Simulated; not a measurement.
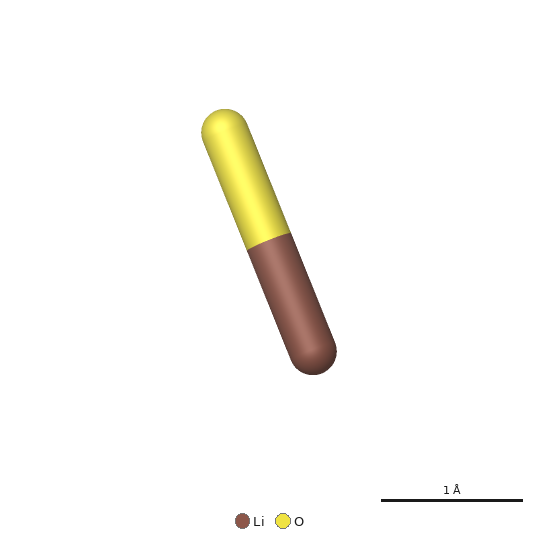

Simulated data, not a measurement (program: the program).

Stick drawing of a structure.

Charge 0, doublet. Geometry: a fixed input geometry, not necessarily a minimum.

What does the picture show?

It has 2 atoms: 1 lithium and 1 oxygen (LiO). SMILES: `[Li][O]`. It is an open-shell species.
